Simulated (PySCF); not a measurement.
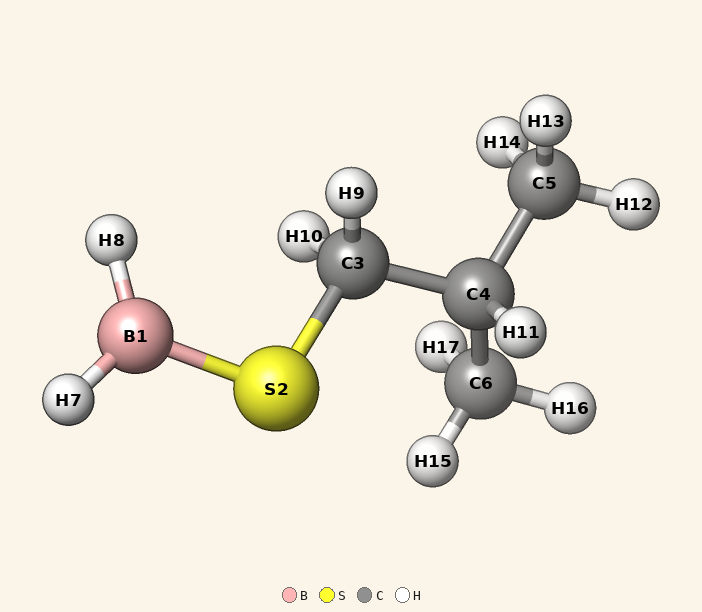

The computed structure is the end point of a GFN2-xTB optimisation. No frequency run is at hand to confirm it as a minimum. Method: B3LYP/pcJ-1 indirect spin-spin coupling, non-relativistic, gas phase (PySCF 2.14.0). Isotopes: 11B, 13C, 1H, 33S.

Give the spin–spin coupling constants of these pairs, with the number of bonds between them: B1/H8, B1/S2, B1/H7, B1/C3, B1/C4, B1/H10, B1/H9.

```csv
pair,bonds apart,J (Hz)
"B1, H8",1,146.6
"B1, S2",1,−7.3
"B1, H7",1,144.9
"B1, C3",2,−1.2
"B1, C4",3,4.0
"B1, H10",3,2.4
"B1, H9",3,2.0
```

The geometry is semi-empirical. Around B such bond lengths and angles can be off by a tenth of an ångström or more and by several degrees, and values that hang on the shape move with them.

Cost: the B3LYP/pcJ-1 indirect spin-spin coupling run behind this (17 atoms in its input) needed 1.9 min of wall time on one thread of Arm Neoverse V1, with a peak memory of 1.1 GiB. The host was shared, so the time is rough.
